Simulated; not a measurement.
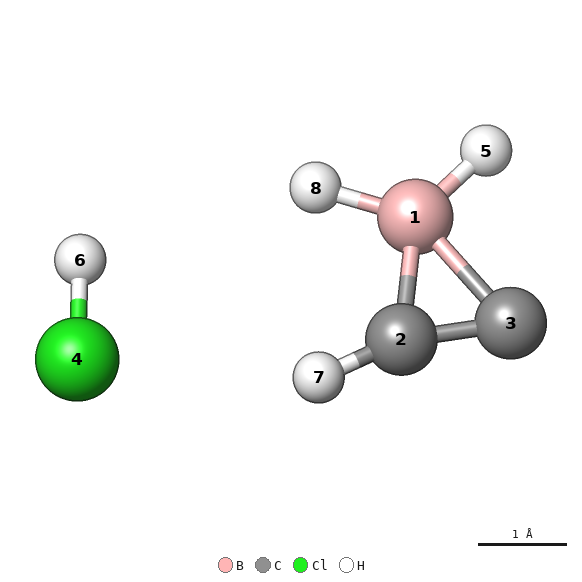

The atoms are numbered. The computed structure is the end point of a PBE0-D4/def2-TZVP optimisation. No frequency run is at hand to confirm it as a minimum.

Give these bond angles: C2–B1–C3, C2–B1–H5, C2–B1–H8, C3–B1–H5, C3–B1–H8, H5–B1–H8, B1–C2–C3, B1–C2–H7, C3–C2–H7, B1–C3–C2.

```
   angle  degrees
C2–B1–C3     44.8
C2–B1–H5    142.5
C2–B1–H8    101.6
C3–B1–H5     97.6
C3–B1–H8    146.5
H5–B1–H8    115.9
B1–C2–C3     73.9
B1–C2–H7    123.6
C3–C2–H7    162.4
B1–C3–C2     61.2
```

Time and hardware: a run of the PBE0-D4/def2-TZVP calculation behind this (8 atoms in its input) took 54 s on 2 threads of AMD EPYC 9R45. The host was shared, so the time is rough. The program was a development build.
